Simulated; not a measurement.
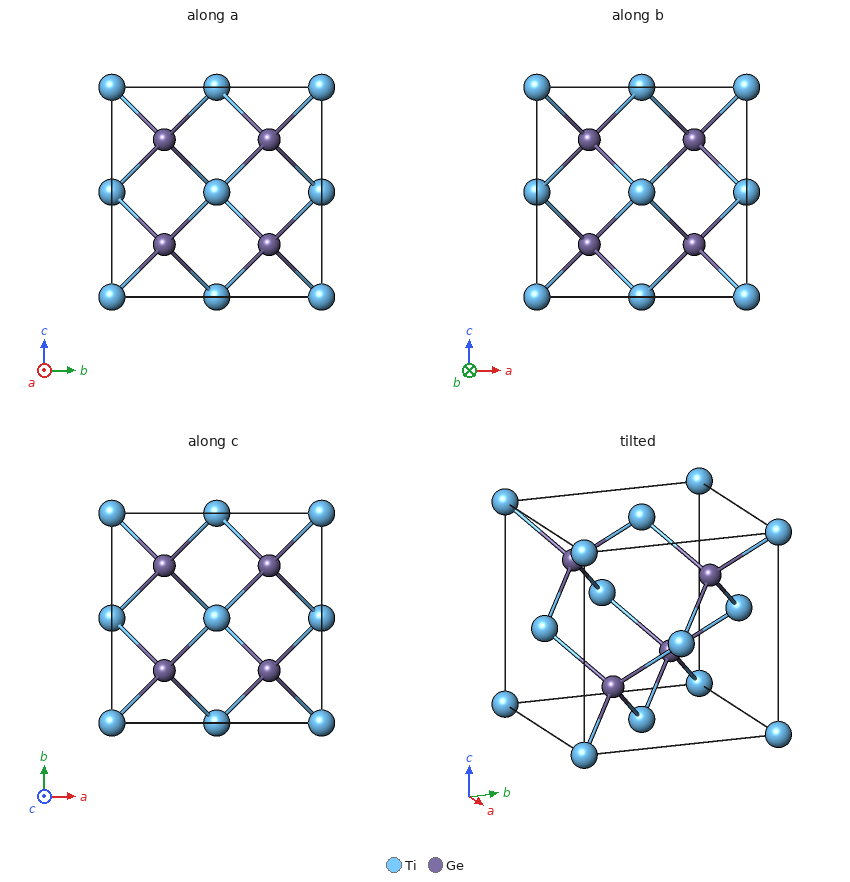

Ball-and-stick representation of a periodic structure, projected along the a axis, along the b axis, along the c axis and slightly off an axis. The conventional unit cell is outlined; an atom on or near a face, edge or corner is repeated at each equivalent position.

Lattice parameters: a = 5.465 Å, b = 5.465 Å, c = 5.465 Å, α = 90.00°, β = 90.00°, γ = 90.00°.

Put the structure into a table of Wyckoff sites.

Answer. Space group F-43m (No. 216).
```
atom  site       x       y       z
  Ti    4a  0.0000  0.0000  0.0000
  Ge    4d  0.2500  0.2500  0.7500
```

The model was built from a structure type filled with these elements by a generator (whether the compound takes this form wasn't checked). It was relaxed with DFT PBEsol, scalar-relativistic, plane waves, PAW under a constraint or pressure on the cell, so some stress remains.

At this level of theory the cell isn't at rest (compressed, at 14 GPa), so its distances can differ from those at equilibrium, the more so the softer the solid.

Time and hardware: the PBEsol cell relaxation behind this (2 atoms in its input) took 22 s of wall time on one thread (processor not recorded). The program was a development build.
